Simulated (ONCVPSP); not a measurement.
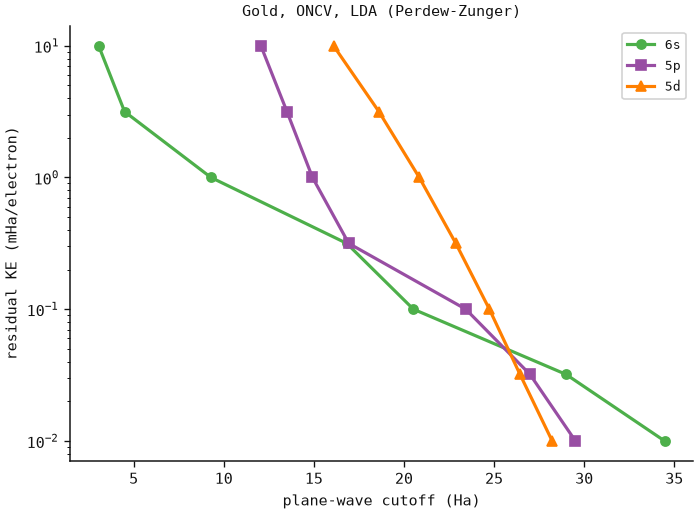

Fig. 1: Residual kinetic energy of the pseudo-waves (the first of each channel, and further valence shells) beyond the plane-wave cutoff, as the generator prints it.

- Hardest wave at 1 mHa per electron: 5d, with rc = 2.05 bohr and qcut = 8.4 1/bohr. The optimisation minimises, but can't always remove, the kinetic energy above qcut²/2 = 35.3 Ha, and a larger rc would as a rule soften the wave at some cost in transferability.
- Cutoffs for 1 mHa per electron: 5d: 21 Ha; 5p: 15 Ha; 6s: 9.3 Ha.
- Cutoffs for the occupied states: 21 Ha for 1 mHa and 25 Ha for 0.1 mHa per electron. The first is set by 5d.

# Pseudopotential generation for Au

Gold (Au, Z = 79), core [Kr] 4d10 4f14 5s2, reference valence 5p6 5d9 6s2, valence charge 17. Computed at this level: ONCV potential, LDA (Perdew-Zunger), scalar-relativistic, made with ONCVPSP 4.0.1.

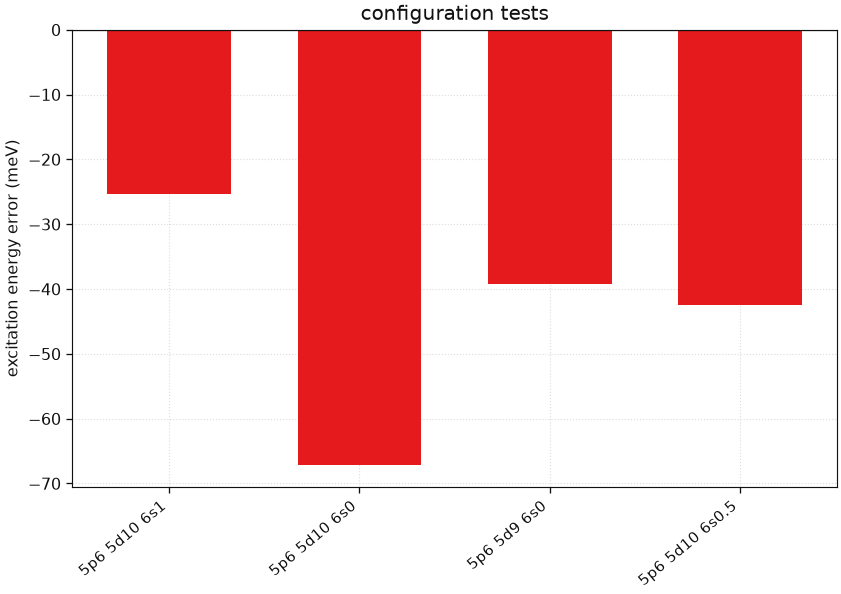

Fig. 2: Errors, all-electron minus pseudo, of the energies of valence configurations relative to the unpolarised reference 5p6 5d9 6s2.

- Worst configuration: 5p6 5d10 6s0 (charge +1): the error is -67 meV on an all-electron energy of +8.17 eV relative to the reference, or 0.82 %.
- Configurations within 10 meV and within 50 meV: 0 and 3 of 4.

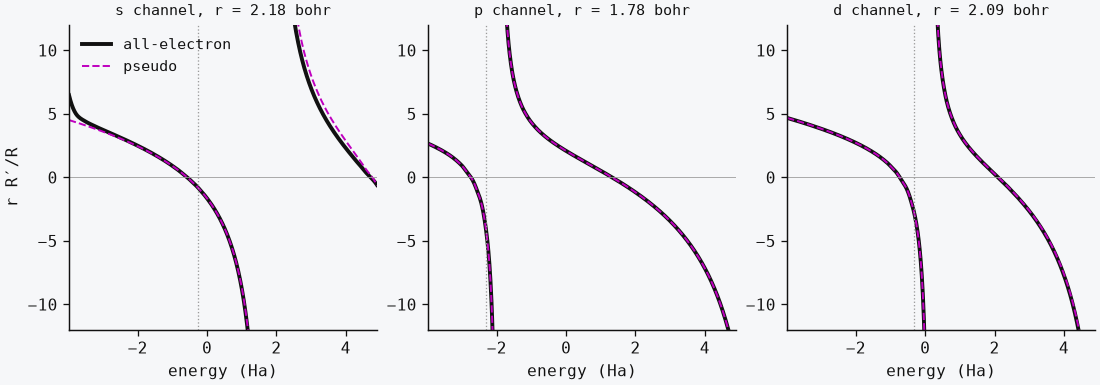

Fig. 3: Logarithmic derivatives r R′/R at the test radius against energy, all-electron atom (solid) and pseudo-atom (dashed). Here R(r) is the radial function. The dotted line marks the reference energy of the channel. Not drawn: f: not judged.

- Zeros of the logarithmic derivative: s: all-electron -0.6 and 4.7 Ha, pseudo -0.6 and 4.8 Ha; p: all-electron -2.7 and 1.3 Ha, pseudo -2.7 and 1.3 Ha; d: all-electron -0.7 and 2.1 Ha, pseudo -0.7 and 2.1 Ha.
- Ghost states: the plot shows none: pseudo and all-electron curves have the same branches in all channels drawn. The separate test gives: no bound ghost flagged; GHOST(+) flagged for s at -0.74 eV (flags above 300 eV left out).
- Poles, where the radial function vanishes at the test radius: s: all-electron at 1.8 Ha, pseudo at 1.8 Ha; p: all-electron at -2.0 Ha, pseudo at -2.0 Ha; d: all-electron at 0.1 Ha, pseudo at 0.1 Ha.

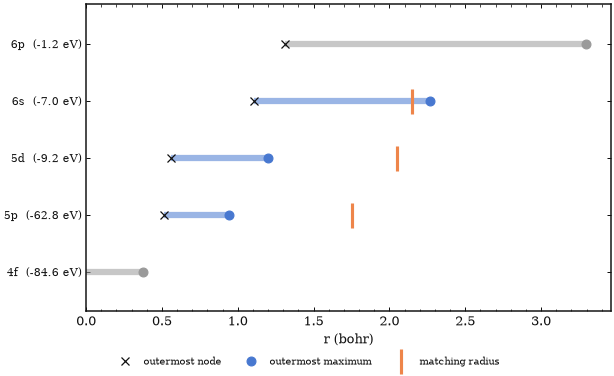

Fig. 4: Outer shells of the all-electron reference atom: each bar runs from the outermost node (or the nucleus) to the outermost maximum of u(r); the tick is the radius chosen for the pseudo-wave. Shells without a tick have no pseudo-wave of their own. Levels, nodes and maxima are from ld1.x, scalar-relativistic.

- Radii against the shells: 5p: 1.75 bohr, outside the maximum; 5d: 2.05 bohr, outside the maximum; 6s: 2.15 bohr, between node and maximum.

These pictures come from the run below.

## Input file
```
# ATOM AND REFERENCE CONFIGURATION
# atsym  z   nc   nv     iexc    psfile
  Au 79.00   11    3        3      upf
#
#   n    l    f
    1    0    2.00
    2    0    2.00
    2    1    6.00
    3    0    2.00
    3    1    6.00
    3    2   10.00
    4    0    2.00
    4    1    6.00
    4    2   10.00
    4    3   14.00
    5    0    2.00
    5    1    6.00
    5    2    9.00
    6    0    2.00
#
# PSEUDOPOTENTIAL AND OPTIMIZATION
# lmax
    2
#
#   l,   rc,      ep,       ncon, nbas, qcut
    0    2.15    0.00    5    8    2.40
    1    1.75    0.00    3    6    8.50
    2    2.05    0.00    4    9    8.40
#
# LOCAL POTENTIAL
# lloc, lpopt,  rc(5),   dvloc0
    4    5    1.45    4.00
#
# VANDERBILT-KLEINMAN-BYLANDER PROJECTORs
# l, nproj, debl
    0    2    0.50
    1    3    3.10
    2    1    2.50
#
# MODEL CORE CHARGE
# icmod, fcfact, rcfact
    3    3.75    1.55
#
# LOG DERIVATIVE ANALYSIS
# epsh1, epsh2, depsh
   -4.00    5.00    0.02
#
# OUTPUT GRID
# rlmax, drl
    6.00    0.01
#
# TEST CONFIGURATIONS
# ncnf
    4
# nvcnf
#   n    l    f
    3
    5    1    6.00
    5    2   10.00
    6    0    1.00
#
    3
    5    1    6.00
    5    2   10.00
    6    0    0.00
#
    3
    5    1    6.00
    5    2    9.00
    6    0    0.00
#
    3
    5    1    6.00
    5    2   10.00
    6    0    0.50
#
```

Launched with:
```bash
oncvpsp.x < Au.dat > Au.out
```

## The program's output (extracts)
```
ONCVPSP  (Optimized Norm-Conservinng Vanderbilt PSeudopotential)
scalar-relativistic version 4.0.1

#   n    l    f        energy (Ha)
    1    0    2.00    -2.9666479E+03
    2    0    2.00    -5.2357060E+02
    2    1    6.00    -4.5276849E+02
    3    0    2.00    -1.2364820E+02
    3    1    6.00    -1.0311770E+02
    3    2   10.00    -8.1165181E+01
    4    0    2.00    -2.6899791E+01
    4    1    6.00    -2.0166526E+01
    4    2   10.00    -1.2085892E+01
    4    3   14.00    -3.1082479E+00
    5    0    2.00    -4.1030492E+00
    5    1    6.00    -2.3068077E+00
    5    2    9.00    -3.3655375E-01
    6    0    2.00    -2.5586762E-01

Reference configufation results
  iterations    27
  all-electron total energy (Ha)   -1.90013128D+04

Begin loop to  construct optimized pseudo wave functions
and semi-local pseudopoentials for all angular momenta

   Wellstate for l =  0  n =  7
     eigenvalue =   0.2441
     asymptotic potential =   0.7441
     half-point radius =  7.0258

Calculating optimized projector #   1

 for l=   0

    Fraction of norm inside rc  0.298389
    Optimizing pswf for qcut=   2.40 a_B^-1,  ecut=   2.87 Ha
    Residual kinetic energy error=  1.27D-02 Ha

    Energy error per electron        Cutoff
         Ha          eV             Ha
         0.01000     0.27211        3.06
         0.00100     0.02721        9.29
         0.00010     0.00272       20.52
         0.00001     0.00027       34.46

Calculating optimized projector #   2

 for l=   0

    Fraction of norm inside rc  0.121495
    Optimizing pswf for qcut=   2.40 a_B^-1,  ecut=   2.87 Ha
    Residual kinetic energy error=  1.25D-02 Ha

    Energy error per electron        Cutoff
         Ha          eV             Ha
         0.01000     0.27211        3.10
         0.00100     0.02721       19.01
         0.00010     0.00272       41.98
         0.00001     0.00027       49.10

   Wellstate for l =  1  n =  7
     eigenvalue =   0.7932
     asymptotic potential =   1.2932
     half-point radius =  5.0094

   Wellstate for l =  1  n =  8
     eigenvalue =   3.8932
     asymptotic potential =   4.3932
     half-point radius =  3.3930

Calculating optimized projector #   1

 for l=   1

    Fraction of norm inside rc  0.952670
    Optimizing pswf for qcut=   8.50 a_B^-1,  ecut=  36.13 Ha
    Residual kinetic energy error=  3.02D-07 Ha

    Energy error per electron        Cutoff
         Ha          eV             Ha
         0.01000     0.27211       12.06
         0.00100     0.02721       14.92
         0.00010     0.00272       23.43
         0.00001     0.00027       29.51

Calculating optimized projector #   2

 for l=   1

    Fraction of norm inside rc  0.067800
    Optimizing pswf for qcut=   8.50 a_B^-1,  ecut=  36.13 Ha
    Residual kinetic energy error=  1.59D-07 Ha

    Energy error per electron        Cutoff
         Ha          eV             Ha
         0.01000     0.27211        9.85
         0.00100     0.02721       13.10
         0.00010     0.00272       22.18
         0.00001     0.00027       28.95

Calculating optimized projector #   3

 for l=   1

    Fraction of norm inside rc  0.114329
    Optimizing pswf for qcut=   8.50 a_B^-1,  ecut=  36.13 Ha
    Residual kinetic energy error=  2.68D-06 Ha

    Energy error per electron        Cutoff
         Ha          eV             Ha
         0.01000     0.27211       11.79
         0.00100     0.02721       21.34
         0.00010     0.00272       29.50
         0.00001     0.00027       33.91

Calculating optimized projector #   1

 for l=   2

    Fraction of norm inside rc  0.807124
    Optimizing pswf for qcut=   8.39 a_B^-1,  ecut=  35.20 Ha
    Residual kinetic energy error=  1.06D-08 Ha

    Energy error per electron        Cutoff
         Ha          eV             Ha
         0.01000     0.27211       16.09
         0.00100     0.02721       20.85
         0.00010     0.00272       24.74
         0.00001     0.00027       28.22

Construct Vanderbilt / Kleinmman-Bylander projectors

B matrix Hermiticity error, ll=   0
   1   2    2.4260E-05

  Orthonormal projector coefficients  1.9053E+01  2.3430E+00

B matrix Hermiticity error, ll=   1
   1   2   -4.1391E-04
   1   3    9.6366E-04
   2   3    1.9150E-04

  Orthonormal projector coefficients  4.0555E+00 -1.2707E+00  3.1944E-01

Model core correction analysis
  based on d2Exc/dn_idn_j

d2excae - all-electron derivatives

   -2.315233D-02   -1.547448D-02   -2.798492D-03
   -1.547419D-02   -1.644621D-02   -9.277881D-03
   -2.798488D-03   -9.277375D-03   -2.151101D-02

d2excps - pseudofunction derivatives with no core correction

   -3.638902D-02   -2.044550D-02   -3.350803D-03
   -2.044585D-02   -1.920229D-02   -1.005945D-02
   -3.350792D-03   -1.005860D-02   -2.170394D-02

rms 2nd derivative error    5.100141E-03

rmatch, rhocmatch    0.8609   15.0774

Teter function model core charge with specified parameters

d2excps - pseudofunction derivatives with core correction

   -2.315300D-02   -1.503007D-02   -2.920735D-03
   -1.503038D-02   -1.618862D-02   -9.728768D-03
   -2.920692D-03   -9.727603D-03   -2.163382D-02

rms 2nd derivative error    3.182898E-04

Pseudoatom total energy -103.245290

Diagnostic tests using Vanderbilt-Kleinman-Bylander pseudopotentials
  1 or more projectors used as specified by nproj input data

   l    rcore       rmatch      e in        delta e   norm test  slope test

   0   2.1500268   2.2153062  -0.2558676  -0.0000012   1.0000116   0.9999874
   0   2.1500268   2.2153062   0.2441324   0.0000028   1.0000644   1.0000644

   1   1.7543350   1.8076004  -2.3068077   0.0000017   1.0002347   1.0002311
   1   1.7543350   1.8076004   0.7931923   0.0000615   1.0002946   1.0002946
   1   1.7543350   1.8076004   3.8931923   0.0000844   1.0004096   1.0004096

   2   2.0618544   2.1244568  -0.3365538  -0.0000016   0.9999977   1.0000058

 Testing for bound ghosts
   n   l    E NL Schr. Eq   E Basis Diag.   E Cutoff

   1   0       -0.255869       -0.251365     56.32

   2   1       -2.306806       -2.306802     73.01

   3   2       -0.336555       -0.336283     81.20

 Testing for highly-localized positive-energy ghosts
       l    <radius>/rc     E Basis Diag.   E Cutoff

       0        0.250997       -0.027077     56.32  WARNING - GHOST(+)

       0        0.484211       48.457597     56.32  WARNING - GHOST(+)

Test configuration 0

   n   l     f        eae           eps        diff
   1   0  2.0000-2966.64794232
   2   0  2.0000 -523.57059959
   2   1  6.0000 -452.76848543
   3   0  2.0000 -123.64820351
   3   1  6.0000 -103.11770094
   3   2 10.0000  -81.16518098
   4   0  2.0000  -26.89979066
   4   1  6.0000  -20.16652649
   4   2 10.0000  -12.08589240
   4   3 14.0000   -3.10824786
   5   0  2.0000   -4.10304915
   5   1  6.0000   -2.30680771   -2.30680605    1.65D-06
   5   2  9.0000   -0.33655375   -0.33655534   -1.58D-06
   6   0  2.0000   -0.25586762   -0.25586880   -1.18D-06

    Total energies and differences
      AE_ref= -1.90013128D+04  AE_tst= -1.90013128D+04  dif=  0.00D+00
      PS_ref= -1.03245290D+02  PS_tst= -1.03245290D+02  dif=  2.84D-14
      PSP excitation error= -2.84D-14

Test configuration 1

   n   l     f        eae           eps        diff
   1   0  2.0000-2966.54040975
   2   0  2.0000 -523.45867087
   2   1  6.0000 -452.65668964
   3   0  2.0000 -123.53758367
   3   1  6.0000 -103.00708855
   3   2 10.0000  -81.05410526
   4   0  2.0000  -26.78981932
   4   1  6.0000  -20.05656294
   4   2 10.0000  -11.97583221
   4   3 14.0000   -2.99849556
   5   0  2.0000   -3.99759300
   5   1  6.0000   -2.20721679   -2.20387170    3.35D-03
   5   2 10.0000   -0.26154473   -0.26096378    5.81D-04
   6   0  1.0000   -0.22381113   -0.22473406   -9.23D-04

    Total energies and differences
      AE_ref= -1.90013128D+04  AE_tst= -1.90013717D+04  dif= -5.89D-02
      PS_ref= -1.03245290D+02  PS_tst= -1.03303212D+02  dif= -5.79D-02
      PSP excitation error= -9.30D-04

Test configuration 2

   n   l     f        eae           eps        diff
   1   0  2.0000-2966.85533361
   2   0  2.0000 -523.77071946
   2   1  6.0000 -452.96881001
   3   0  2.0000 -123.85042650
   3   1  6.0000 -103.31993427
   3   2 10.0000  -81.36666109
   4   0  2.0000  -27.10313933
   4   1  6.0000  -20.36989216
   4   2 10.0000  -12.28909690
   4   3 14.0000   -3.31187214
   5   0  2.0000   -4.31248746
   5   1  6.0000   -2.52368121   -2.51773022    5.95D-03
   5   2 10.0000   -0.57402831   -0.57317254    8.56D-04

    Total energies and differences
      AE_ref= -1.90013128D+04  AE_tst= -1.90010125D+04  dif=  3.00D-01
      PS_ref= -1.03245290D+02  PS_tst= -1.02942468D+02  dif=  3.03D-01
      PSP excitation error= -2.47D-03

Test configuration 3

   n   l     f        eae           eps        diff
   1   0  2.0000-2967.34306174
   2   0  2.0000 -524.25979550
   2   1  6.0000 -453.45784256
   3   0  2.0000 -124.33839062
   3   1  6.0000 -103.80789220
   3   2 10.0000  -81.85487544
   4   0  2.0000  -27.59053290
   4   1  6.0000  -20.85724153
   4   2 10.0000  -12.77642350
   4   3 14.0000   -3.79878704
   5   0  2.0000   -4.79434899
   5   1  6.0000   -2.99922131   -2.99302467    6.20D-03
   5   2  9.0000   -1.01526059   -1.01385747    1.40D-03

    Total energies and differences
      AE_ref= -1.90013128D+04  AE_tst= -1.90002223D+04  dif=  1.09D+00
      PS_ref= -1.03245290D+02  PS_tst= -1.02153358D+02  dif=  1.09D+00
      PSP excitation error= -1.44D-03

Test configuration 4

   n   l     f        eae           eps        diff
   1   0  2.0000-2966.69210985
   2   0  2.0000 -523.60905863
   2   1  6.0000 -452.80710953
   3   0  2.0000 -123.68836661
   3   1  6.0000 -103.15787291
   3   2 10.0000  -81.20475222
   4   0  2.0000  -26.94084185
   4   1  6.0000  -20.20759204
   4   2 10.0000  -12.12683449
   4   3 14.0000   -3.14956019
   5   0  2.0000   -4.14946952
   5   1  6.0000   -2.35991759   -2.35539797    4.52D-03
   5   2 10.0000   -0.41274855   -0.41204602    7.03D-04
   6   0  0.5000   -0.35807906   -0.35946521   -1.39D-03

    Total energies and differences
      AE_ref= -1.90013128D+04  AE_tst= -1.90012266D+04  dif=  8.62D-02
      PS_ref= -1.03245290D+02  PS_tst= -1.03157526D+02  dif=  8.78D-02
      PSP excitation error= -1.56D-03
```

## Results in brief

- outcome: generated
- cutoffs needed: 21 Ha and 25 Ha (the cutoffs at which the residual kinetic energy of the hardest occupied pseudo-wave falls to 1 and 0.1 mHa per electron)
- ghost test: no bound ghost flagged; GHOST(+) flagged for s at -0.74 eV (flags above 300 eV left out)
- largest excitation error: -67 meV (all-electron minus pseudo) for 5p6 5d10 6s0, out of 4 test configurations
- rms error of d²Exc/dni dnj: 5.10 mHa without and 0.32 mHa with the model core
- range over which the phases arctan(r R′/R) at the test radius agree within 0.05 rad (a looser test near the poles than one of phase shifts): s: between about -3.9 and 3.7 Ha; p: over the whole range computed; d: over the whole range computed; f: not judged, local potential alone
- hardware: 1 CPU thread, shared host
- wall time: 3.2 s
